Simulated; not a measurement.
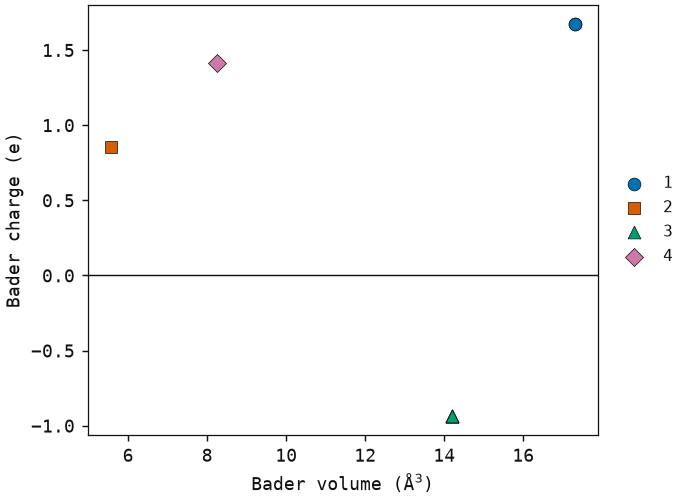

Bader charges of the atoms (positive: electrons lost), against the volumes of their basins.

The material is NaSr₂NiO₆, space group Fm-3m, 10 atoms in the cell, a structure borrowed from another compound; a = 5.74 Å, b = 5.74 Å, c = 5.74 Å, α = 60.00°, β = 60.00°, γ = 60.00°.

Level of theory: DFT with r2SCAN, PAW plane waves, no spin polarisation, 7×7×7 k mesh.

**Which number is which element?**

1 is Sr; 2 is Na; 3 is O; 4 is Ni. The Bader charges are Sr +1.67 e, Ni +1.41 e, Na +0.85 e and O −0.93 e.

The structure was built from a prototype or by substitution, so it need not be a known phase. The atoms aren't at rest in this cell (largest force 3.4 eV/Å), so the relaxed material can differ. The cell is at −11 GPa in this functional.

The run behind this (10 atoms in its input) took 61 s (wall time) on one thread (processor not recorded). The program was a development build.
